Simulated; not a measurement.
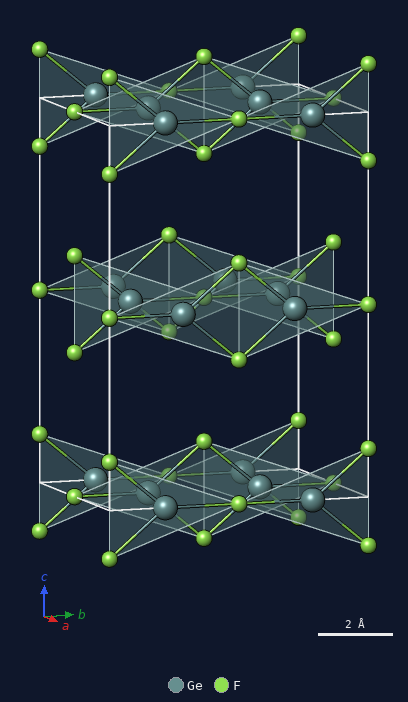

Figure 1. The input geometry (polyhedral view of the cell 4 times as large as that of the calculation, set on its symmetry axes, seen slightly off an axis; polyhedra are completed across the faces of the cell). An atom can appear more than once, as a periodic image.

**Run report: Ge2F3, band-structure calculation**

Ge2F3 (Fmmm, 5 atoms in the cell), computed with DFT PBE, scalar-relativistic, plane waves, PAW, no spin polarisation.

The structure was made by a generator, so it may or may not be a known phase.

**Input**
```yaml
crystal:
  lattice:
    - [0.0, 3.7467098596, 5.2909559629]
    - [2.7856412819, 0.0, 5.2909559629]
    - [2.7856412819, 3.7467098596, 0.0]
  atoms:
    - { symbol: Ge, position: [0.7844943351, 0.2155056649, 0.7844943351] }
    - { symbol: Ge, position: [0.2155056649, 0.7844943351, 0.2155056649] }
    - { symbol: F, position: [0.1259354664, 0.1259354664, 0.8740645336] }
    - { symbol: F, position: [0.8740645336, 0.8740645336, 0.1259354664] }
    - { symbol: F, position: [0.5, 0.5, 0.5] }
basis:
  ecutwfc: 420
kpoints:
  mp_grid: { grid: [10, 10, 10] }
  band_path:
    path:
      - [[0.0, 0.0, 0.0], [0.5, 0.0, 0.5], [1.0, 0.5, 0.5], [0.5, 0.5, 0.0], [0.0, 0.0, 0.0], [0.0, 0.45749256, 0.45749256]]
      - [[1.0, 0.54250744, 0.54250744], [1.0, 0.5, 0.5]]
      - [[0.5, 0.0, 0.5], [0.5, 0.18110388, 0.68110388]]
      - [[0.5, 0.81889612, 0.31889612], [0.5, 0.5, 0.0]]
    npoints: 14
hamiltonian:
  xc: pbe
scf:
  occupations: { method: gaussian, width: 0.1 }
  n_extra_bands: 12
output:
  forces: true
  stress: true
  eigenvalues: true
  populations: true
  dos: { projected: true, de: 0.02, nscf_kmesh: { grid: [12, 12, 12] } }
  bader: true
  write_density: true
  write_potential: true
  elf: true
  volumetric_format: npy
```

Hardware: 1 thread of Arm Neoverse V1, 24 GiB of memory available, shared host.

Launch command:
```bash
dft run input.yaml --threads 1 --pin off --max-ram 2560MiB --backend cpu --events-out ev --progress --plain --runs-dir out
```

**What the program printed**
```
scf.n_extra_bands = 12 over 25 filled bands (N_el = 49.0): the run solves 37 bands
Engine: dft, aarch64-unknown-linux-gnu
Pseudopotentials: kind: paw
Pseudopotential: Ge, paw, valence charge 14, recommended cutoff 420 eV (normal), Ge.paw
Pseudopotential: F, paw, valence charge 7, recommended cutoff 420 eV (normal), F.paw
Functional definition: PBE
  parameter kappa = 0.804
  parameter beta = 0.06672455060314922
  exchange = pbe_x(kappa = kappa, mu = beta*pi^2/3)
  correlation = pbe_c(beta = beta)
Crystal: 5 atoms, lattice volume = 110.443 Å³
Basis set: ecut = 420 eV, 2153 PW (Γ), exchange–correlation on 90×80×64 points (8 copies of the dense FFT grid, shifted against one another)
Bands: 37, of which v1, the nominal top of the filled ones, is band 25 counted from 1 (24 counted from 0)
Symmetry: 8 space group operations
Space group: Fmmm (ITA 69), of the structure as read, at distance tolerance 4.8e-5 Å
k-points: 171 of 1000
Non-local potential: Ge, projectors of the file, l = 0: 2, l = 1: 2, l = 2: 3, l = 3: 1
Non-local potential: F, projectors of the file, l = 0: 2, l = 1: 2, l = 2: 1
PAW form: soft (Blöchl's): semilocal exchange-correlation on the pseudo side does not see the compensation charge
PAW one-centre angular grid: Ge, 590 points (default); XC on 64 Gauss nodes
PAW one-centre angular grid: F, 110 points (default); XC on 64 Gauss nodes
Initial density: superposition of atomic densities (neutral atoms: chi_scale 0, normalization atom), corrected by the library's trained network
Initial wavefunctions: pseudopotential atomic-orbital guess
Functional: x = pbe(κ = 0.804, μ = 0.2195149727645171), c = pbe(β = 0.06672455060314922)
SCF iter   1: F=—  HF=-11014.333723 eV  |F-HF|=—  |Δ(HF+E_count)|=         —  Δρ=6.22e-3  dr2=3.49e-2  ethr=1.77e-3  ⟨swp⟩=5.2  Hψ=26546  notcnv=0  defer=342
preconditioner: auto → Resta (q_TF=auto, 2.383 Å⁻¹)  ε∞=2.2  [insulator: Δε(μ)=0.344 eV  Ē_g=22.924 eV  σ=0.100 eV  W_gap=0.98  n_scr=28 (ndim 8)  ℏωp=24.7 eV  f_vac=0.332  D(μ)=0.01/eV (n_scr^D=0)  ε∞_Penn≈2.2]
SCF iter   2: F=—  HF=-11014.327327 eV  |F-HF|=—  |Δ(HF+E_count)|=   6.40e-3  Δρ=3.50e-3  dr2=1.05e-2  ethr=7.13e-5  ⟨swp⟩=3.0  Hψ=12373  notcnv=0  defer=629
SCF iter   3: F=—  HF=-11014.326230 eV  |F-HF|=—  |Δ(HF+E_count)|=   1.10e-3  Δρ=1.72e-3  dr2=3.32e-3  ethr=2.14e-5  ⟨swp⟩=2.3  Hψ=6982  notcnv=0  defer=629
SCF iter   4: F=—  HF=-11014.325917 eV  |F-HF|=—  |Δ(HF+E_count)|=   3.12e-4  Δρ=4.81e-4  dr2=2.11e-4  ethr=6.78e-6  ⟨swp⟩=2.0  Hψ=7346  notcnv=0  defer=629
SCF iter   5: F=—  HF=-11014.325879 eV  |F-HF|=—  |Δ(HF+E_count)|=   3.87e-5  Δρ=2.13e-4  dr2=3.78e-5  ethr=4.31e-7  ⟨swp⟩=2.0  Hψ=9572  notcnv=0  defer=629
SCF iter   6: F=—  HF=-11014.325856 eV  |F-HF|=—  |Δ(HF+E_count)|=   2.29e-5  Δρ=8.87e-5  dr2=7.71e-6  ethr=7.71e-8  ⟨swp⟩=2.0  Hψ=7525  notcnv=0  defer=629
SCF iter   7: F=—  HF=-11014.325853 eV  |F-HF|=—  |Δ(HF+E_count)|=   2.27e-6  Δρ=2.28e-5  dr2=6.04e-7  ethr=1.57e-8  ⟨swp⟩=2.0  Hψ=9572  notcnv=0  defer=629
SCF iter   8: F=-11014.325854 eV  HF=-11014.325854 eV  |F-HF|=3.06e-8  |Δ(HF+E_count)|=   2.58e-7  Δρ=4.72e-6  dr2=2.31e-8  ethr=2.04e-10  ⟨swp⟩=13.3  Hψ=46147  notcnv=0
SCF 1 converged in 8 iterations: F = -11014.325854 eV  dr2 = 2.31e-8
  greatest PAW one-centre occupation: 0.999 electrons in one spin orbital (limit 2), on the Ge atom at site 1 (counted from 0), in its partial waves of l = 2
```

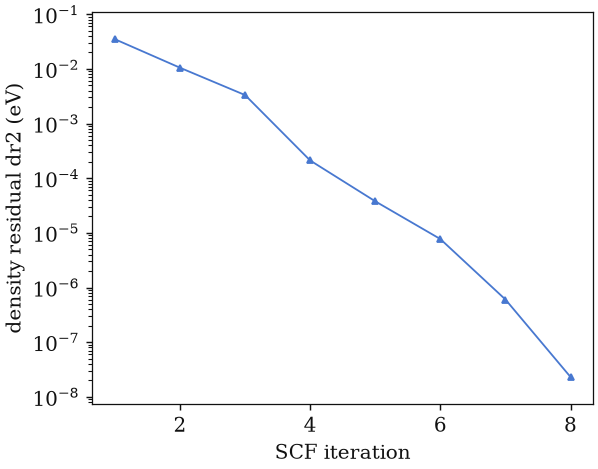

Figure 2. Convergence of the self-consistent field: density residual dr2 against the SCF iteration. The residual falls at every step.

```
NSCF: frozen V_eff on 116 k-points
NSCF: frozen V_eff on 280 k-points
SCF converged after 8 iterations
Free energy (F): -11014.325854 eV
Harris-Foulkes:  -11014.325854 eV  (|F-HF|=3.06e-8)
Internal energy: -11014.325720 eV  (E = F + TS)
E sigma→0 (E₀):  -11014.325787 eV
Entropy (-TS):   -0.000134 eV (-0.027 meV/atom)
Fermi energy:    3.129184 eV
--- Per-component energies (eV) ---
  E_band       = -620.232834
  E_kinetic    = 833.894965
  E_local      = -8492.817154  (includes V_loc(G=0)·N_el)
  E_nonlocal   = 1047.470893
  E_hartree    = 3612.732883
  E_xc         = -387.716867
  E_vxc        = -431.593380  (∫ρ·V_xc dr)
  E_paw        = -4629.576087  (= ΣΔE_a)
  E_vpaw       = -802.660201  (= ΣTr[D̂ρ^β])
  E_aug_tail   = 0.006438  (compensation charges beyond the density's cutoff)
  E_ewald      = -2998.320791
  E_smearing   = -0.000134  (= −TS)
  E_closure    = -0.000000  (closes the sum)
  Σ components = -11014.325854   (vs F -11014.325854, Δ=0.00e0)
--- Forces (eV/Å), atoms counted from 1 ---
  atom   1  Ge     0.00000000    -0.00236025    -0.00000000
  atom   2  Ge    -0.00000000     0.00236025     0.00000000
  atom   3  F      0.00000000     0.00000000     0.00086916
  atom   4  F     -0.00000000     0.00000000    -0.00086916
  atom   5  F      0.00000000     0.00000000    -0.00000000
  max |Σ_I F_I| component: 3.47e-18 eV/Å
--- Stress (GPa, compression-positive) ---
       -0.009736      -0.000000       0.000000
       -0.000000       0.021966       0.000000
        0.000000       0.000000       0.047341
  P = ⅓ Tr σ = 0.0199 GPa (0.199 kbar)
--- Band table (eV; the first three rows and the last of 171) ---
  k-point 0: bands = ["-22.4639", "-22.3788", "-22.2940", "-22.2856", "-22.2815", "-22.2171", "-22.1727", "-22.1536", "-22.1174", "-22.0674", "-20.9039", "-20.4428", "-20.0747", "-5.9691", "-5.3330", "-3.5162", "-3.0792", "-2.3686", "-2.2988", "-1.8148", "-1.6664", "-1.3270", "-0.9863", "0.7946", "2.1687", "4.0117", "7.3084", "7.6980", "8.5693", "8.8792", "9.6265", "10.0311", "13.3391", "14.0450", "14.0959", "14.2934", "15.4223"]
  k-point 1: bands = ["-22.4642", "-22.3755", "-22.2939", "-22.2874", "-22.2784", "-22.2160", "-22.1738", "-22.1523", "-22.1197", "-22.0717", "-20.9017", "-20.4428", "-20.0738", "-5.9907", "-5.3837", "-3.5401", "-3.0934", "-2.3763", "-2.1813", "-1.8365", "-1.6467", "-1.3117", "-1.0063", "0.7912", "2.3219", "4.0291", "7.1136", "7.7869", "8.4344", "8.8615", "9.5216", "10.3062", "13.4174", "13.5849", "13.8595", "14.6792", "15.3768"]
  k-point 2: bands = ["-22.4650", "-22.3665", "-22.2938", "-22.2920", "-22.2703", "-22.2128", "-22.1769", "-22.1490", "-22.1270", "-22.0826", "-20.8958", "-20.4429", "-20.0718", "-6.0408", "-5.5177", "-3.5855", "-3.1298", "-2.3697", "-1.9084", "-1.8596", "-1.6286", "-1.2644", "-1.0502", "0.7199", "2.8032", "4.0814", "6.6981", "7.9707", "8.0475", "8.8842", "9.2290", "10.9334", "13.0466", "13.2587", "14.0699", "14.5318", "15.2554"]
  k-point 170: bands = ["-22.4643", "-22.3784", "-22.2940", "-22.2856", "-22.2809", "-22.2171", "-22.1727", "-22.1536", "-22.1174", "-22.0675", "-20.8940", "-20.4538", "-20.0754", "-5.9860", "-5.3590", "-3.5017", "-3.0553", "-2.3714", "-2.1304", "-1.7711", "-1.5701", "-1.5144", "-0.9994", "0.7564", "2.1944", "3.2310", "7.5456", "8.3356", "8.6725", "9.6322", "10.5978", "11.2888", "11.9974", "13.5537", "13.7169", "14.0121", "14.0705"]
--- Löwdin populations: 5 sites ---
  site symbol       q [e]
     0     Ge     13.1912
     1     Ge     13.1912
     2      F      7.4690
     3      F      7.4690
     4      F      7.5075
  spilling = 0.003512 (of n_electrons = 49.000000)
--- Bader charges: 5 sites ---
  site symbol  charge [e]  shift [e]
     0     Ge      1.1130     0.0007
     1     Ge      1.1129     0.0007
     2      F     -0.7290     0.0006
     3      F     -0.7290     0.0006
     4      F     -0.7679     0.0000
  estimated error of the sums over rays = 2.4e-4 e
```

**File bader_charges.tsv**
```
# site	symbol	x_ang	y_ang	z_ang	partial_charge_e	electrons	volume_ang3	relative_density_drop	shared_charge_e	partial_wave_shift_e
# quadrature_error_electrons = 2.4e-4
0	Ge	2.7856	5.8785	5.2910	1.11296	30.88704	19.90	-	1.11296	0.00067
1	Ge	2.7856	1.6149	5.2910	1.11295	30.88705	19.90	-	1.11295	0.00067
2	F	2.7856	3.7467	1.3326	-0.72900	9.72900	17.56	-	-0.72900	0.00064
3	F	2.7856	3.7467	9.2493	-0.72900	9.72900	17.56	-	-0.72900	0.00064
4	F	2.7856	3.7467	5.2910	-0.76792	9.76792	16.48	-	-0.76792	0.00004
```

**File populations.tsv**
```
# site	symbol	l	j	q
# orbitals = lowdin
# n_electrons = 49.000000
# spilling = 0.003512
0	Ge	0_4S	-	1.744905
0	Ge	1_4P	-	1.447158
0	Ge	2_3D	-	9.999137
1	Ge	0_4S	-	1.744905
1	Ge	1_4P	-	1.447158
1	Ge	2_3D	-	9.999137
2	F	0_2S	-	1.904865
2	F	1_2P	-	5.564138
3	F	0_2S	-	1.904865
3	F	1_2P	-	5.564138
4	F	0_2S	-	1.913087
4	F	1_2P	-	5.594397
```

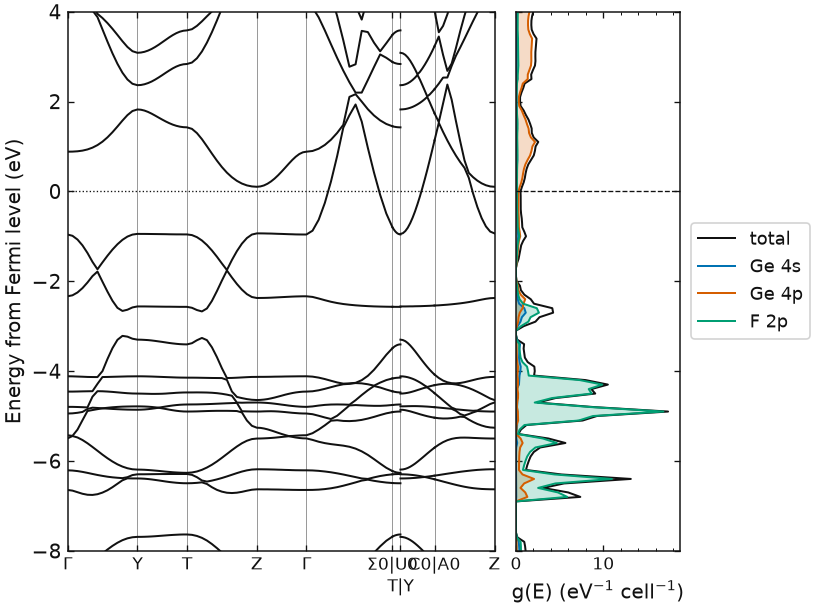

Figure 3. Band structure along Γ–Y–T–Z–Γ–Σ0|U0–T|Y–C0|A0–Z and density of states (projected on Löwdin-orthogonalised atomic shells), with energies from the Fermi level. Bands cross the Fermi level: a metal at this level of theory.

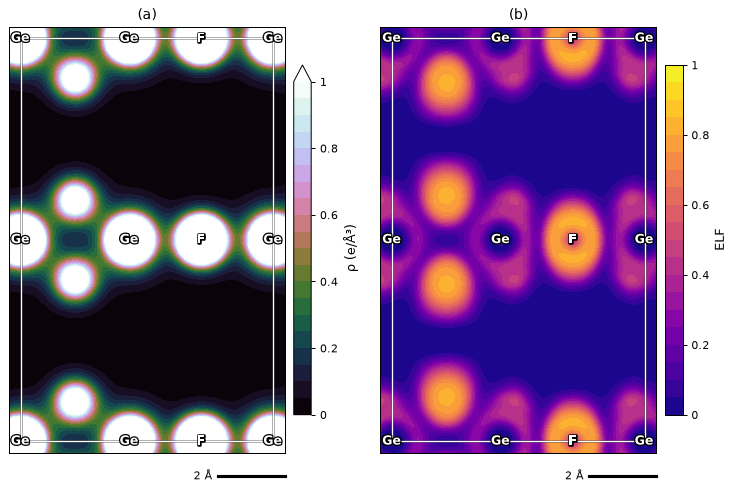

Figure 4. (a) valence pseudo-density; (b) electron localisation function on the (101) plane of the conventional cell. The section cuts through Ge and F sites. The density dies away to nearly zero in the voids. In a PAW calculation such maps are meaningful between the atoms, not at the nuclei.

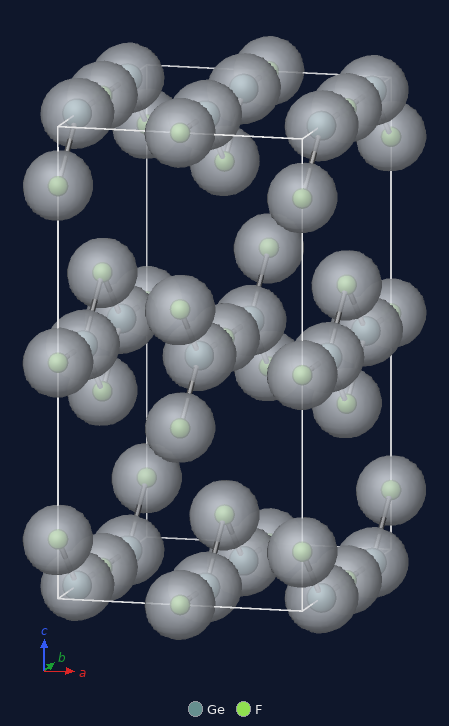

Figure 5. Isosurface of the valence pseudo-density at 0.8 e/Å³ (grey), seen slightly off an axis. Sticks mark near contacts. The outline is the cell set on symmetry axes. At this value the density breaks into separate islands; it holds about 75 % of the electrons treated as valence (semicore included). It is pinched off along the Ge–F (2.09 Å) contacts. On the grid the lowest density along these lines, outside the cores, is 0.45 e/Å³ (Ge–F, 2.09 Å).

**Results in brief**

- outcome: converged
- space group (tolerance 0.01 Å): Fmmm (69)
- electrons treated: 49
- free energy: −11014.3259 eV
- Fermi energy: 3.129 eV
- gap on the k-point mesh: none (metallic)
- pressure: 0.02 GPa
- largest force (length of the vector): 0.002 eV/Å
- wall time: 2.3 min
- peak memory: 0.93 GiB

The cell holds an odd number of electrons but the run has no spin polarisation, so a band is left half filled.
